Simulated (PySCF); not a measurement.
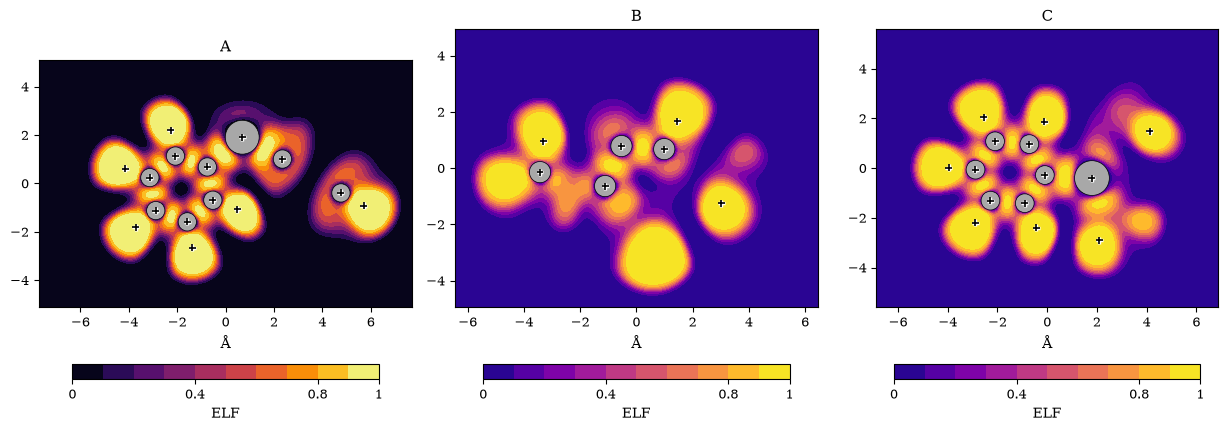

The electron localisation function of 3 systems, each on a plane through atoms (crosses mark nuclei in the plane; grey discs cover the cores).

All numbers below come from PBE0/6-31G*, SCF density, gas phase, non-relativistic in PySCF.

System 1: C12H10Cl2Si (SMILES Cl[Si](Cl)(c1ccccc1)c1ccccc1), the plane of atoms Si2, C10 and C15. Geometry: GFN2-xTB.

```
atom    x (Å)    y (Å)    z (Å)
  Cl   0.1579  -3.2885  -0.2838
  Si   0.2523  -1.3628  -0.9338
  Cl   0.7522  -1.3799  -2.9061
   C  -1.4303  -0.5327  -0.7110
   C  -2.2744  -0.8955   0.3370
   C  -3.4908  -0.2645   0.5220
   C  -3.8865   0.7460  -0.3381
   C  -3.0591   1.1206  -1.3833
   C  -1.8431   0.4880  -1.5656
   C   1.5962  -0.4472   0.0370
   C   1.2936   0.6844   0.7909
   C   2.2775   1.3512   1.4980
   C   3.5852   0.8976   1.4638
   C   3.9034  -0.2260   0.7194
   C   2.9176  -0.8903   0.0138
   H  -1.9744  -1.6842   1.0112
   H  -4.1322  -0.5620   1.3387
   H  -4.8370   1.2389  -0.1952
   H  -3.3623   1.9074  -2.0585
   H  -1.2046   0.7850  -2.3845
   H   0.2748   1.0441   0.8214
   H   2.0234   2.2271   2.0768
   H   4.3543   1.4182   2.0151
   H   4.9218  -0.5845   0.6888
   H   3.1738  -1.7662  -0.5648
```

System 2: C14H16Si (SMILES C[Si](C)(c1ccccc1)c1ccccc1), the plane of atoms C4, C9 and C8. Geometry: GFN2-xTB.

```xyz
31

C    -0.0795   -2.7378    0.1794
Si    0.1224   -0.9140    0.7014
C     0.5588   -0.8231    2.5564
C     1.4989   -0.0725   -0.2987
C     1.5347    1.3148   -0.4159
C     2.5355    1.9496   -1.1280
C     3.5280    1.2038   -1.7419
C     3.5102   -0.1763   -1.6367
C     2.5052   -0.8032   -0.9219
C    -1.4925    0.0164    0.3422
C    -2.4332    0.2647    1.3365
C    -3.6122    0.9332    1.0587
C    -3.8747    1.3682   -0.2289
C    -2.9511    1.1305   -1.2331
C    -1.7753    0.4619   -0.9466
H     0.7880   -3.3283    0.4574
H    -0.9453   -3.1833    0.6601
H    -0.2168   -2.8312   -0.8936
H    -0.1580   -1.3706    3.1605
H     0.5773    0.2035    2.9094
H     1.5390   -1.2510    2.7442
H     0.7597    1.9029    0.0558
H     2.5425    3.0276   -1.2072
H     4.3112    1.6963   -2.3002
H     4.2815   -0.7640   -2.1148
H     2.5005   -1.8810   -0.8483
H    -2.2380   -0.0685    2.3453
H    -4.3285    1.1161    1.8474
H    -4.7944    1.8911   -0.4492
H    -3.1497    1.4683   -2.2405
H    -1.0563    0.2853   -1.7345
```

System 3: C6H14OSi, the plane of atoms C3, C4 and C5. Geometry: GFN2-xTB.

```yaml
atoms:
  - { symbol: C, position_ang: [3.3650, 0.1259, -0.2231] }
  - { symbol: O, position_ang: [2.2674, -0.4820, 0.4073] }
  - { symbol: C, position_ang: [1.0608, 0.2585, 0.3288] }
  - { symbol: C, position_ang: [0.4483, 0.3077, -1.0807] }
  - { symbol: C, position_ang: [-1.0580, 0.5006, -0.9369] }
  - { symbol: C, position_ang: [-1.5980, -0.5533, 0.0397] }
  - { symbol: C, position_ang: [-3.0136, -0.2313, 0.5027] }
  - { symbol: Si, position_ang: [-0.2571, -0.6273, 1.4056] }
  - { symbol: H, position_ang: [3.5268, 1.1420, 0.1603] }
  - { symbol: H, position_ang: [4.2349, -0.4883, 0.0045] }
  - { symbol: H, position_ang: [3.2358, 0.1774, -1.3104] }
  - { symbol: H, position_ang: [1.2532, 1.2873, 0.6735] }
  - { symbol: H, position_ang: [0.6486, -0.6495, -1.5684] }
  - { symbol: H, position_ang: [0.8853, 1.1012, -1.6915] }
  - { symbol: H, position_ang: [-1.2539, 1.4976, -0.5335] }
  - { symbol: H, position_ang: [-1.5523, 0.4324, -1.9088] }
  - { symbol: H, position_ang: [-1.6288, -1.5135, -0.4865] }
  - { symbol: H, position_ang: [-3.0369, 0.7143, 1.0397] }
  - { symbol: H, position_ang: [-3.3825, -1.0086, 1.1676] }
  - { symbol: H, position_ang: [-3.6914, -0.1567, -0.3471] }
  - { symbol: H, position_ang: [-0.6202, 0.1633, 2.5866] }
  - { symbol: H, position_ang: [0.1562, -1.9783, 1.7698] }
```

Q: Match each panel to its system.

A: Panel A is system 1, C12H10Cl2Si: the plane holds Si, C and H. C–C (1.38 Å): the ELF peaks at about 0.95 between the atoms: localised, covalent bonding. Panel B is system 3, C6H14OSi: the plane holds C and H. C–C (1.54 Å): the ELF peaks at about 0.95 between the atoms; a covalent bond. Panel C is system 2, C14H16Si: the plane holds Si, C and H. C–C (1.39 Å): the ELF peaks at about 0.95 between the atoms, as expected for a covalent bond.

Run times: 3 timed runs behind this (PBE0/6-31G* NMR shielding; inputs of 22 to 31 atoms) took 50 to 80 s of wall time each, on one thread of Intel Xeon 6975P-C or Intel Xeon Platinum 8259CL. The hosts were shared, so the times are rough.
